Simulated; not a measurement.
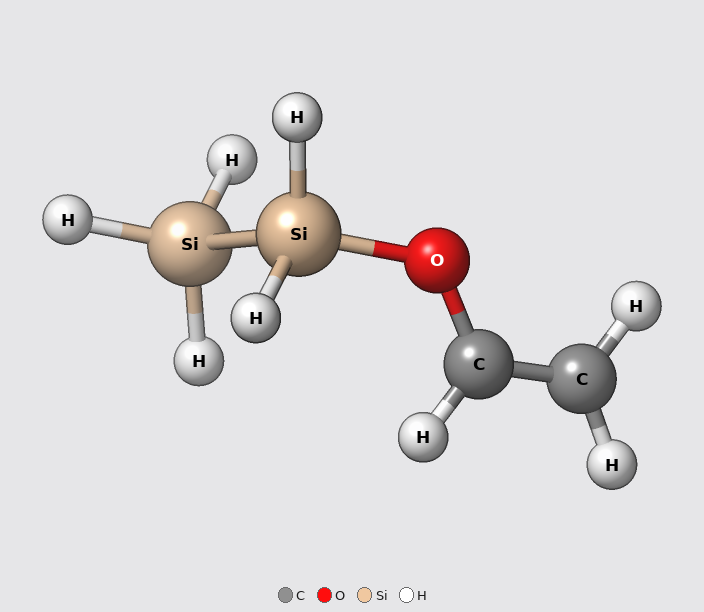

The geometry was computed by an optimisation with PBE-D4/def2-SVP. No frequency run is at hand to confirm it as a minimum. Method: RKS PBE-D4/def2-SVP.

Predict the main results.

The species is C2H8OSi2 (`C=CO[SiH2][SiH3]`).
- dipole moment: 1.08 D
- dispersion correction: −26.8 kJ/mol

Cost: the run behind this (13 atoms in its input) took 17 s of wall time on 4 threads of Arm Neoverse V1. The host was shared, so the time is rough. The program was a development build.
